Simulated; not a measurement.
# Be3F2: from a guess to a relaxed structure, part 2 of 4

The task: take a trial cell of Be3F2 to zero force and stress.

DFT PBE, scalar-relativistic, plane waves, PAW. Earlier steps stand in the parts before.

### Step 4. A loose first relaxation

Contents of input.yaml:

```yaml
crystal:
  lattice:
    - [3.9095723, 0.0, 0.0]
    - [-1.95478615, 3.38578893, 0.0]
    - [0.0, 0.0, 3.96228106]
  atoms:
    - { symbol: Be, position: [0.5, 0.0, 0.0] }
    - { symbol: Be, position: [0.0, 0.5, 0.0] }
    - { symbol: Be, position: [0.5, 0.5, 0.0] }
    - { symbol: F, position: [0.33333333, 0.66666667, 0.0] }
    - { symbol: F, position: [0.66666667, 0.33333333, 0.0] }
basis:
  ecutwfc: 420
kpoints:
  mp_grid: { grid: [6, 6, 4] }
hamiltonian:
  xc: pbe
scf:
  occupations: { method: gaussian, width: 0.1 }
  lower_state_search: "off"
output:
  forces: true
  stress: true
  eigenvalues: true
relax:
  adjacent_minimum: "off"
  f_tol: 0.04
  max_steps: 70
  cell: { stress_tol: 0.4 }
```

Launch:

```bash
> dft run input.yaml --threads 1 --pin off --max-ram 2560MiB --backend cpu --events-out ev --progress --plain --runs-dir out
```

The log of the run:

```text
Warning: RAYON_NUM_THREADS=1 ignored (pool sized by the plan → 1); use --threads N
Engine: dft, aarch64-unknown-linux-gnu
Pseudopotentials: kind: paw
Pseudopotential: Be, paw, valence charge 2, recommended cutoff 420 eV (normal), Be.paw
Pseudopotential: F, paw, valence charge 7, recommended cutoff 420 eV (normal), F.paw
Functional definition: PBE
  parameter kappa = 0.804
  parameter beta = 0.06672455060314922
  exchange = pbe_x(kappa = kappa, mu = beta*pi^2/3)
  correlation = pbe_c(beta = beta)
Crystal: 5 atoms, lattice volume = 52.449 Å³
Basis set: ecut = 420 eV, 1057 PW (Γ), exchange–correlation on 54×54×54 points (8 copies of the dense FFT grid, shifted against one another)
Bands: 15, of which v1, the nominal top of the filled ones, is band 10 counted from 1 (9 counted from 0)
Symmetry: 24 space group operations
Space group: P6/mmm (ITA 191), of the structure as read, at distance tolerance 3.7e-5 Å
k-points: 21 of 144
Non-local potential: Be, projectors of the file, l = 0: 2, l = 1: 2, l = 2: 1
Non-local potential: F, projectors of the file, l = 0: 2, l = 1: 2, l = 2: 1
PAW form: soft (Blöchl's): semilocal exchange-correlation on the pseudo side does not see the compensation charge
PAW one-centre angular grid: Be, 110 points (default); XC on 64 Gauss nodes
PAW one-centre angular grid: F, 110 points (default); XC on 64 Gauss nodes
Initial density: superposition of atomic densities (neutral atoms: chi_scale 0, normalization atom), corrected by the library's trained network
Initial wavefunctions: pseudopotential atomic-orbital guess
Functional: x = pbe(κ = 0.804, μ = 0.2195149727645171), c = pbe(β = 0.06672455060314922)
SCF iter   1: F=—  HF=-1864.332023 eV  |F-HF|=—  |Δ(HF+E_count)|=         —  Δρ=4.23e-2  dr2=1.75e0  ethr=1.77e-3  ⟨swp⟩=7.4  Hψ=2242  notcnv=0
preconditioner: auto → none  [metal: Δε(μ)=0.084 eV  Ē_g=16.318 eV  σ=0.100 eV  W_gap=0.44  n_scr=8 (ndim 8)  ℏωp=20.5 eV  f_vac=0.000  D(μ)=0.75/eV (n_scr^D=2)  sad-step TF]
SCF iter   2: F=—  HF=-1863.925946 eV  |F-HF|=—  |Δ(HF+E_count)|=   4.06e-1  Δρ=2.32e-2  dr2=6.57e-1  ethr=1.77e-3  ⟨swp⟩=2.6  Hψ=763  notcnv=0  defer=15
SCF iter   3: F=—  HF=-1863.680708 eV  |F-HF|=—  |Δ(HF+E_count)|=   2.45e-1  Δρ=8.28e-3  dr2=2.42e-2  ethr=1.77e-3  ⟨swp⟩=3.9  Hψ=671  notcnv=0  defer=15
SCF iter   4: F=—  HF=-1863.671938 eV  |F-HF|=—  |Δ(HF+E_count)|=   8.77e-3  Δρ=1.43e-3  dr2=4.41e-4  ethr=1.21e-4  ⟨swp⟩=2.1  Hψ=695  notcnv=0  defer=13
SCF iter   5: F=—  HF=-1863.672061 eV  |F-HF|=—  |Δ(HF+E_count)|=   1.22e-4  Δρ=2.07e-4  dr2=1.18e-5  ethr=2.20e-6  ⟨swp⟩=3.0  Hψ=537  notcnv=0  defer=13
SCF iter   6: F=—  HF=-1863.672320 eV  |F-HF|=—  |Δ(HF+E_count)|=   2.60e-4  Δρ=1.81e-5  dr2=8.02e-8  ethr=5.00e-10  ⟨swp⟩=10.0  Hψ=2043  notcnv=0
SCF iter   7: F=-1863.672320 eV  HF=-1863.672320 eV  |F-HF|=1.30e-9  |Δ(HF+E_count)|=   6.06e-8  Δρ=2.38e-6  dr2=1.50e-9  ethr=4.01e-10  ⟨swp⟩=3.0  Hψ=1128  notcnv=0
SCF 1 converged in 7 iterations: F = -1863.672320 eV  dr2 = 1.50e-9
relax step   1: F+E_penalty+E_count = -1863.67232046 eV  Δ(F+E_penalty+E_count) = +0.000e0 eV  max|allowed force component| = 2.146e-16 eV/Å  Δτ_max = 0.0000 Å  P = +185.107 GPa  Ω = 52.449 Å³  (7 SCF iters, dr2 threshold 1.00e-7 eV, accepted)
Crystal: 5 atoms, lattice volume = 57.551 Å³
Basis set: ecut = 420 eV, 1117 PW (Γ), exchange–correlation on 54×54×54 points (8 copies of the dense FFT grid, shifted against one another)
Initial density: handed on by an earlier stage of this run
Initial wavefunctions: those handed on with the density
iter 1 solved again at ethr=2.66e-3 eV; its pass at ethr=3.10e-3 eV (dr2=5.32e-1 eV) is discarded
SCF iter   1: F=—  HF=-1871.614915 eV  |F-HF|=—  |Δ(HF+E_count)|=         —  Δρ=4.13e-2  dr2=5.30e-1  ethr=2.66e-3  ⟨swp⟩=1.0  Hψ=2418  notcnv=0
preconditioner: auto → none  [insulator: Δε(μ)=0.336 eV  Ē_g=15.758 eV  σ=0.100 eV  W_gap=0.69  n_scr=8 (ndim 8)  ℏωp=19.6 eV  f_vac=0.000  D(μ)=0.77/eV (n_scr^D=0)  ε∞_Penn≈2.5]
SCF iter   2: F=—  HF=-1871.424706 eV  |F-HF|=—  |Δ(HF+E_count)|=   1.90e-1  Δρ=1.06e-2  dr2=2.70e-2  ethr=2.65e-3  ⟨swp⟩=2.7  Hψ=665  notcnv=0
SCF iter   3: F=—  HF=-1871.415018 eV  |F-HF|=—  |Δ(HF+E_count)|=   9.69e-3  Δρ=3.43e-3  dr2=2.44e-3  ethr=1.35e-4  ⟨swp⟩=2.3  Hψ=593  notcnv=0
SCF iter   4: F=—  HF=-1871.414207 eV  |F-HF|=—  |Δ(HF+E_count)|=   8.11e-4  Δρ=2.93e-4  dr2=4.44e-5  ethr=1.22e-5  ⟨swp⟩=1.6  Hψ=364  notcnv=0
SCF iter   5: F=—  HF=-1871.414603 eV  |F-HF|=—  |Δ(HF+E_count)|=   3.96e-4  Δρ=7.43e-5  dr2=1.20e-6  ethr=2.22e-7  ⟨swp⟩=3.0  Hψ=529  notcnv=0
SCF iter   6: F=-1871.414604 eV  HF=-1871.414604 eV  |F-HF|=4.51e-9  |Δ(HF+E_count)|=   3.05e-7  Δρ=6.19e-6  dr2=1.01e-8  ethr=2.50e-9  ⟨swp⟩=8.8  Hψ=1683  notcnv=0
SCF 2 converged in 6 iterations: F = -1871.414604 eV  dr2 = 1.01e-8
relax step   2: F+E_penalty+E_count = -1871.41460380 eV  Δ(F+E_penalty+E_count) = -7.742e0 eV  max|allowed force component| = 1.480e-16 eV/Å  Δτ_max = 0.0000 Å  P = +128.433 GPa  Ω = 57.551 Å³  energy of the carried Pulay correction = -7.998e-3 eV  (6 SCF iters, dr2 threshold 5.00e-7 eV, accepted)
Crystal: 5 atoms, lattice volume = 62.798 Å³
Basis set: ecut = 420 eV, 1207 PW (Γ), exchange–correlation on 54×54×54 points (8 copies of the dense FFT grid, shifted against one another)
iter 1 solved again at ethr=1.82e-3 eV; its pass at ethr=3.10e-3 eV (dr2=3.63e-1 eV) is discarded
SCF iter   1: F=—  HF=-1877.153176 eV  |F-HF|=—  |Δ(HF+E_count)|=         —  Δρ=3.27e-2  dr2=3.63e-1  ethr=1.82e-3  ⟨swp⟩=1.1  Hψ=2366  notcnv=0
preconditioner: auto → none  [insulator: Δε(μ)=0.255 eV  Ē_g=14.991 eV  σ=0.100 eV  W_gap=0.80  n_scr=8 (ndim 8)  ℏωp=18.7 eV  f_vac=0.000  D(μ)=0.88/eV (n_scr^D=0)  ε∞_Penn≈2.6]
SCF iter   2: F=—  HF=-1877.027343 eV  |F-HF|=—  |Δ(HF+E_count)|=   1.26e-1  Δρ=8.91e-3  dr2=2.22e-2  ethr=1.81e-3  ⟨swp⟩=2.4  Hψ=640  notcnv=0
SCF iter   3: F=—  HF=-1877.019819 eV  |F-HF|=—  |Δ(HF+E_count)|=   7.52e-3  Δρ=2.80e-3  dr2=1.92e-3  ethr=1.11e-4  ⟨swp⟩=2.0  Hψ=583  notcnv=0
SCF iter   4: F=—  HF=-1877.019397 eV  |F-HF|=—  |Δ(HF+E_count)|=   4.22e-4  Δρ=2.02e-4  dr2=1.85e-5  ethr=9.61e-6  ⟨swp⟩=2.0  Hψ=426  notcnv=0
SCF iter   5: F=—  HF=-1877.019843 eV  |F-HF|=—  |Δ(HF+E_count)|=   4.45e-4  Δρ=3.52e-5  dr2=3.51e-7  ethr=2.50e-9  ⟨swp⟩=7.0  Hψ=1949  notcnv=0
SCF iter   6: F=-1877.019842 eV  HF=-1877.019842 eV  |F-HF|=9.35e-10  |Δ(HF+E_count)|=   9.38e-8  Δρ=5.75e-6  dr2=1.46e-8  ethr=1.75e-9  ⟨swp⟩=2.4  Hψ=1086  notcnv=0
SCF 3 converged in 6 iterations: F = -1877.019842 eV  dr2 = 1.46e-8
relax step   3: F+E_penalty+E_count = -1877.01984244 eV  Δ(F+E_penalty+E_count) = -5.605e0 eV  max|allowed force component| = 2.220e-16 eV/Å  Δτ_max = 0.0000 Å  P = +87.019 GPa  Ω = 62.798 Å³  energy of the carried Pulay correction = -1.539e-2 eV  (6 SCF iters, dr2 threshold 5.00e-7 eV, accepted)
[... from here on, the SCF cycles and remarks between the steps are left out ...]
relax step   4: F+E_penalty+E_count = -1880.95700629 eV  Δ(F+E_penalty+E_count) = -3.937e0 eV  max|allowed force component| = 1.943e-16 eV/Å  Δτ_max = 0.0000 Å  P = +55.833 GPa  Ω = 68.095 Å³  energy of the carried Pulay correction = -2.207e-2 eV  (6 SCF iters, dr2 threshold 5.00e-7 eV, accepted)
relax step   5: F+E_penalty+E_count = -1883.55619195 eV  Δ(F+E_penalty+E_count) = -2.599e0 eV  max|allowed force component| = 7.957e-17 eV/Å  Δτ_max = 0.0000 Å  P = +31.776 GPa  Ω = 73.187 Å³  energy of the carried Pulay correction = -2.775e-2 eV  (6 SCF iters, dr2 threshold 5.00e-7 eV, accepted)
relax step   6: F+E_penalty+E_count = -1885.11849884 eV  Δ(F+E_penalty+E_count) = -1.562e0 eV  max|allowed force component| = 2.017e-16 eV/Å  Δτ_max = 0.0000 Å  P = +13.353 GPa  Ω = 76.826 Å³  energy of the carried Pulay correction = -3.092e-2 eV  (6 SCF iters, dr2 threshold 5.00e-7 eV, accepted)
relax step   7: F+E_penalty+E_count = -1885.75517661 eV  Δ(F+E_penalty+E_count) = -6.367e-1 eV  max|allowed force component| = 9.252e-17 eV/Å  Δτ_max = 0.0000 Å  P = +4.097 GPa  Ω = 76.652 Å³  energy of the carried Pulay correction = -2.948e-2 eV  (6 SCF iters, dr2 threshold 5.00e-7 eV, accepted)
relax step   8: F+E_penalty+E_count = -1886.02748580 eV  Δ(F+E_penalty+E_count) = -2.723e-1 eV  max|allowed force component| = 1.045e-16 eV/Å  Δτ_max = 0.0000 Å  P = +0.817 GPa  Ω = 74.270 Å³  energy of the carried Pulay correction = -2.567e-2 eV  (5 SCF iters, dr2 threshold 5.00e-7 eV, accepted)
relax step   9: F+E_penalty+E_count = -1886.24558683 eV  Δ(F+E_penalty+E_count) = -2.181e-1 eV  max|allowed force component| = 5.459e-17 eV/Å  Δτ_max = 0.0000 Å  P = -0.221 GPa  Ω = 71.006 Å³  energy of the carried Pulay correction = -2.075e-2 eV  (5 SCF iters, dr2 threshold 5.00e-7 eV, accepted)
relax step  10: F+E_penalty+E_count = -1886.47828808 eV  Δ(F+E_penalty+E_count) = -2.327e-1 eV  max|allowed force component| = 1.342e-17 eV/Å  Δτ_max = 0.0000 Å  P = -1.021 GPa  Ω = 67.390 Å³  energy of the carried Pulay correction = -1.521e-2 eV  (5 SCF iters, dr2 threshold 5.00e-7 eV, accepted)
relax step  11: F+E_penalty+E_count = -1886.68695144 eV  Δ(F+E_penalty+E_count) = -2.087e-1 eV  max|allowed force component| = 3.678e-17 eV/Å  Δτ_max = 0.0000 Å  P = -1.596 GPa  Ω = 63.758 Å³  energy of the carried Pulay correction = -9.366e-3 eV  (6 SCF iters, dr2 threshold 5.00e-7 eV, accepted)
relax step  12: F+E_penalty+E_count = -1886.80121346 eV  Δ(F+E_penalty+E_count) = -1.143e-1 eV  max|allowed force component| = 1.758e-17 eV/Å  Δτ_max = 0.0000 Å  P = -0.167 GPa  Ω = 59.677 Å³  energy of the carried Pulay correction = -2.596e-3 eV  (6 SCF iters, dr2 threshold 5.00e-7 eV, accepted)
relax step  13: F+E_penalty+E_count = -1886.80496963 eV  Δ(F+E_penalty+E_count) = -3.756e-3 eV  max|allowed force component| = 6.361e-18 eV/Å  Δτ_max = 0.0000 Å  P = +0.084 GPa  Ω = 58.960 Å³  energy of the carried Pulay correction = -1.343e-3 eV  (5 SCF iters, dr2 threshold 5.00e-7 eV, accepted)
relax step  14: F+E_penalty+E_count = -1886.80493106 eV  Δ(F+E_penalty+E_count) = +3.858e-5 eV  max|allowed force component| = 1.561e-17 eV/Å  Δτ_max = 0.0000 Å  P = +0.007 GPa  Ω = 59.137 Å³  energy of the carried Pulay correction = -1.653e-3 eV  (4 SCF iters, dr2 threshold 4.67e-7 eV, accepted)
relax step  15: F+E_penalty+E_count = -1888.73977644 eV  Δ(F+E_penalty+E_count) = -1.935e0 eV  max|allowed force component| = 3.123e-17 eV/Å  Δτ_max = 0.0000 Å  P = +25.153 GPa  Ω = 59.137 Å³  stress off target by 3.66e1 GPa  SCF on the basis re-selected at this cell (its energy is not comparable with the rows above)  (7 SCF iters)
relax step  16: F+E_penalty+E_count = -1889.53752661 eV  Δ(F+E_penalty+E_count) = -7.978e-1 eV  max|allowed force component| = 2.544e-18 eV/Å  Δτ_max = 0.0000 Å  P = +14.670 GPa  Ω = 63.675 Å³  energy of the carried Pulay correction = -1.349e-2 eV  (6 SCF iters, dr2 threshold 5.00e-7 eV, accepted)
relax step  17: F+E_penalty+E_count = -1889.96504089 eV  Δ(F+E_penalty+E_count) = -4.275e-1 eV  max|allowed force component| = 4.233e-17 eV/Å  Δτ_max = 0.0000 Å  P = +6.574 GPa  Ω = 68.324 Å³  energy of the carried Pulay correction = -3.543e-2 eV  (6 SCF iters, dr2 threshold 5.00e-7 eV, accepted)
relax step  18: F+E_penalty+E_count = -1890.09337083 eV  Δ(F+E_penalty+E_count) = -1.283e-1 eV  max|allowed force component| = 1.388e-17 eV/Å  Δτ_max = 0.0000 Å  P = +0.111 GPa  Ω = 72.962 Å³  energy of the carried Pulay correction = -5.529e-2 eV  (7 SCF iters, dr2 threshold 5.00e-7 eV, accepted)
relax step  19: F+E_penalty+E_count = -1890.09541688 eV  Δ(F+E_penalty+E_count) = -2.046e-3 eV  max|allowed force component| = 3.099e-17 eV/Å  Δτ_max = 0.0000 Å  P = +0.079 GPa  Ω = 72.824 Å³  energy of the carried Pulay correction = -5.438e-2 eV  (4 SCF iters, dr2 threshold 5.00e-7 eV, accepted)
relax step  20: F+E_penalty+E_count = -1890.25235338 eV  Δ(F+E_penalty+E_count) = -1.569e-1 eV  max|allowed force component| = 3.747e-17 eV/Å  Δτ_max = 0.0000 Å  P = +2.761 GPa  Ω = 72.824 Å³  stress off target by 3.64e0 GPa  SCF on the basis re-selected at this cell (its energy is not comparable with the rows above)  (6 SCF iters)
relax step  21: F+E_penalty+E_count = -1890.28045927 eV  Δ(F+E_penalty+E_count) = -2.811e-2 eV  max|allowed force component| = 5.690e-17 eV/Å  Δτ_max = 0.0000 Å  P = +0.968 GPa  Ω = 75.217 Å³  energy of the carried Pulay correction = -5.571e-3 eV  (6 SCF iters, dr2 threshold 5.00e-7 eV, accepted)
relax step  22: F+E_penalty+E_count = -1890.28165228 eV  Δ(F+E_penalty+E_count) = -1.193e-3 eV  max|allowed force component| = 1.198e-16 eV/Å  Δτ_max = 0.0000 Å  P = +0.055 GPa  Ω = 76.612 Å³  energy of the carried Pulay correction = -9.652e-3 eV  (5 SCF iters, dr2 threshold 5.00e-7 eV, accepted)
iter 1 solved again at ethr=2.70e-7 eV; its pass at ethr=3.10e-3 eV (dr2=5.41e-5 eV) is discarded
SCF iter   1: F=—  HF=-1890.292278 eV  |F-HF|=—  |Δ(HF+E_count)|=         —  Δρ=5.09e-4  dr2=2.91e-5  ethr=2.70e-7  ⟨swp⟩=2.8  Hψ=2564  notcnv=0
preconditioner: auto → LDOS  [metal: Δε(μ)=0.040 eV  Ē_g=10.094 eV  σ=0.100 eV  W_gap=0.21  n_scr=12 (ndim 8)  ℏωp=17.0 eV  f_vac=0.028  D(μ)=5.42/eV (n_scr^D=68)  β→1.0]
SCF iter   2: F=—  HF=-1890.292524 eV  |F-HF|=—  |Δ(HF+E_count)|=   2.46e-4  Δρ=1.24e-4  dr2=4.17e-6  ethr=1.45e-7  ⟨swp⟩=2.0  Hψ=515  notcnv=0
SCF iter   3: F=—  HF=-1890.292523 eV  |F-HF|=—  |Δ(HF+E_count)|=   1.03e-6  Δρ=1.11e-5  dr2=1.18e-7  ethr=2.09e-8  ⟨swp⟩=2.0  Hψ=441  notcnv=0
SCF iter   4: F=—  HF=-1890.292522 eV  |F-HF|=—  |Δ(HF+E_count)|=   9.87e-7  Δρ=4.75e-6  dr2=2.47e-8  ethr=5.92e-10  ⟨swp⟩=1.8  Hψ=343  notcnv=0
SCF iter   5: F=-1890.292522 eV  HF=-1890.292522 eV  |F-HF|=6.62e-10  |Δ(HF+E_count)|=   2.80e-9  Δρ=1.06e-6  dr2=1.35e-9  ethr=1.60e-11  ⟨swp⟩=3.1  Hψ=1257  notcnv=0
SCF 23 converged in 5 iterations: F = -1890.292522 eV  dr2 = 1.35e-9
relax step  23: F+E_penalty+E_count = -1890.29252185 eV  Δ(F+E_penalty+E_count) = -1.087e-2 eV  max|allowed force component| = 1.110e-16 eV/Å  Δτ_max = 0.0000 Å  P = +0.142 GPa  Ω = 76.612 Å³  stress off target by 1.84e-1 GPa  SCF on the basis re-selected at this cell (its energy is not comparable with the rows above)  (5 SCF iters)
basis re-selected at this cell: Δ(F+E_penalty+E_count) = -1.087e-2 eV, ΔP = +0.087 GPa vs the last step (what re-selecting the basis moved, of the pressure what is left beyond the Pulay correction that the steps carried, after the strain that the cell walked since its last selection, with what the two solves' SCF thresholds leave and, on support functions, any second-order correction that the steps lacked; it is no measure of the basis error at this ecutwfc). This SCF's stress stands 1.84e-1 GPa from its target on what of the cell is left free (relax.cell.stress_tol is 4.00e-1 GPa) and its largest allowed force component is 1.11e-16 eV/Å (relax.f_tol is 4.00e-2 eV/Å): within both
SCF converged after 5 iterations
Free energy (F): -1890.292522 eV
Harris-Foulkes:  -1890.292522 eV  (|F-HF|=6.62e-10)
Internal energy: -1890.265418 eV  (E = F + TS)
E sigma→0 (E₀):  -1890.278970 eV
Entropy (-TS):   -0.027104 eV (-5.421 meV/atom)
Fermi energy:    3.079658 eV
--- Per-component energies (eV) ---
  E_band       = -164.059457
  E_kinetic    = 465.030855
  E_local      = -1887.560080  (includes V_loc(G=0)·N_el)
  E_nonlocal   = 159.216663
  E_hartree    = 746.430831
  E_xc         = -211.570994
  E_vxc        = -257.534894  (∫ρ·V_xc dr)
  E_paw        = -579.176978  (= ΣΔE_a)
  E_vpaw       = -136.079591  (= ΣTr[D̂ρ^β])
  E_aug_tail   = 0.004139  (compensation charges beyond the density's cutoff)
  E_ewald      = -582.639854
  E_smearing   = -0.027104  (= −TS)
  E_closure    = -0.000000  (closes the sum)
  Σ components = -1890.292522   (vs F -1890.292522, Δ=0.00e0)
--- Forces (eV/Å), atoms counted from 1 ---
  atom   1  Be     0.00000000    -0.00000000     0.00000000
  atom   2  Be    -0.00000000     0.00000000     0.00000000
  atom   3  Be    -0.00000000     0.00000000     0.00000000
  atom   4  F     -0.00000000     0.00000000    -0.00000000
  atom   5  F     -0.00000000    -0.00000000     0.00000000
  max |Σ_I F_I| component: 9.25e-18 eV/Å
--- Stress (GPa, compression-positive) ---
        0.184389      -0.000000      -0.000000
       -0.000000       0.184389      -0.000000
       -0.000000      -0.000000       0.056027
  P = ⅓ Tr σ = 0.1416 GPa (1.416 kbar)
--- Band table (eV; the first three rows and the last of 21) ---
  k-point 0: bands = ["-24.5804", "-24.5337", "-7.1482", "-7.1482", "-7.1073", "-7.1073", "-3.8272", "-3.6940", "-0.7112", "3.2403", "3.2403", "4.1050", "4.1050", "7.7358", "7.8029"]
  k-point 1: bands = ["-24.3775", "-24.3182", "-6.8409", "-6.8409", "-6.7598", "-6.7598", "-5.4215", "-4.9179", "0.8535", "3.6571", "3.6571", "4.4142", "4.4142", "8.0974", "9.3097"]
  k-point 2: bands = ["-24.1636", "-24.0895", "-6.6406", "-6.5598", "-6.5598", "-6.3110", "-6.3110", "-5.9926", "2.9948", "2.9948", "3.4268", "5.2634", "6.9115", "6.9115", "9.8703"]
  k-point 20: bands = ["-24.1267", "-24.1267", "-6.4515", "-6.4386", "-6.4386", "-6.4338", "-6.3297", "-6.3297", "2.7862", "3.2625", "3.2625", "6.1592", "7.0486", "7.0486", "8.7531"]
--- Relaxed structure (20 steps of the walk, 20 accepted, 3 SCFs on fresh bases) ---
  F+E_penalty+E_count = -1890.29252185 eV   max|allowed force component| = 1.110e-16 eV/Å   (the final SCF, on the basis selected at the relaxed cell)
  cell:  # Å, volume = 76.6125 Å³
    - [5.8915498842699074, -8.699835556564863e-33, -1.0864422663020632e-17]
    - [-2.9457749421349537, 5.102231867441009, 5.432211331510315e-18]
    - [-1.1010896548406947e-17, -1.3590946482580266e-33, 2.548646536810697]
  atoms:
    - { symbol: Be, position: [0.49999999999999994, -1.1165462202613182e-34, -3.851859888774472e-34] }
    - { symbol: Be, position: [1.9917286738335426e-36, 0.49999999999999994, 0.0] }
    - { symbol: Be, position: [0.49999999999999994, 0.49999999999999994, -1.925929944387236e-34] }
    - { symbol: F, position: [0.3333333333333333, 0.6666666666666666, -7.214604002873414e-35] }
    - { symbol: F, position: [0.6666666666666665, 0.3333333333333333, -7.703719777548943e-34] }
```

Wall time 26 s (1 thread of Arm Neoverse V2, shared host); peak memory 0.32 GiB.

Relaxation path:

| step | E - E(step 1) (eV/cell) | largest force component (eV/Å) | pressure (GPa) | volume (Å³) |
| --- | --- | --- | --- | --- |
| 1 | 0.0000 | 0.0000 | 185.11 | 52.45 |
| 2 | -7.7423 | 0.0000 | 128.43 | 57.55 |
| 3 | -13.3475 | 0.0000 | 87.02 | 62.80 |
| 4 | -17.2847 | 0.0000 | 55.83 | 68.10 |
| 5 | -19.8839 | 0.0000 | 31.78 | 73.19 |
| 6 | -21.4462 | 0.0000 | 13.35 | 76.83 |
| 7 | -22.0829 | 0.0000 | 4.10 | 76.65 |
| 8 | -22.3552 | 0.0000 | 0.82 | 74.27 |
| 9 | -22.5733 | 0.0000 | -0.22 | 71.01 |
| 10 | -22.8060 | 0.0000 | -1.02 | 67.39 |
| 11 | -23.0146 | 0.0000 | -1.60 | 63.76 |
| 12 | -23.1289 | 0.0000 | -0.17 | 59.68 |
| 13 | -23.1327 | 0.0000 | 0.08 | 58.96 |
| 14 | -23.1326 | 0.0000 | 0.01 | 59.14 |
| 15 | -25.0675 | 0.0000 | 25.15 | 59.14 |
| 16 | -25.8652 | 0.0000 | 14.67 | 63.67 |
| 17 | -26.2927 | 0.0000 | 6.57 | 68.32 |
| 18 | -26.4211 | 0.0000 | 0.11 | 72.96 |
| 19 | -26.4231 | 0.0000 | 0.08 | 72.82 |
| 20 | -26.5800 | 0.0000 | 2.76 | 72.82 |
| 21 | -26.6081 | 0.0000 | 0.97 | 75.22 |
| 22 | -26.6093 | 0.0000 | 0.05 | 76.61 |
| 23 | -26.6202 | 0.0000 | 0.14 | 76.61 |

Step 1 is the start. Steps 15, 20, 23 each repeat the geometry before them on a plane-wave basis chosen anew, so the energy can jump there without any move.

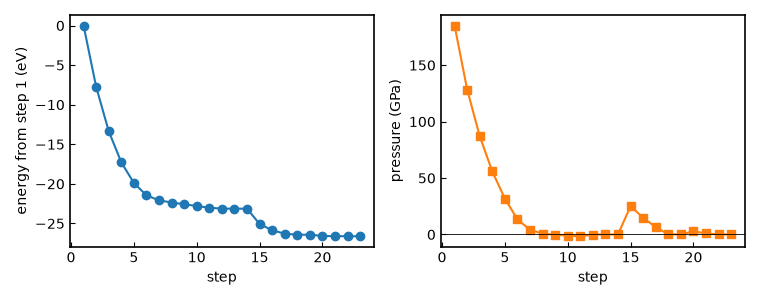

Energy and pressure along the relaxation.

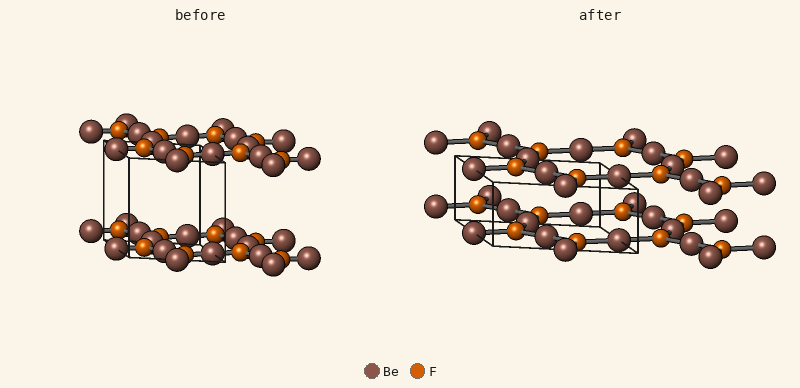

The structure before (left) and after (right) the relaxation, drawn at the same scale.

|  | before | after | change |
| --- | --- | --- | --- |
| a (Å) | 3.910 | 5.892 | +50.7 % |
| b (Å) | 3.910 | 5.892 | +50.7 % |
| c (Å) | 3.962 | 2.549 | -35.7 % |
| volume (Å³/atom) | 10.49 | 15.32 | +46.1 % |
| shortest distance (Å) | 1.129 | 1.701 | +50.7 % |
| space group (0.01 Å) | P6/mmm | P6/mmm | same |

Forces and stress were held to the start's 24 operations: a distortion of lower symmetry was not tested.

(Part 2 of 4 ends here.)
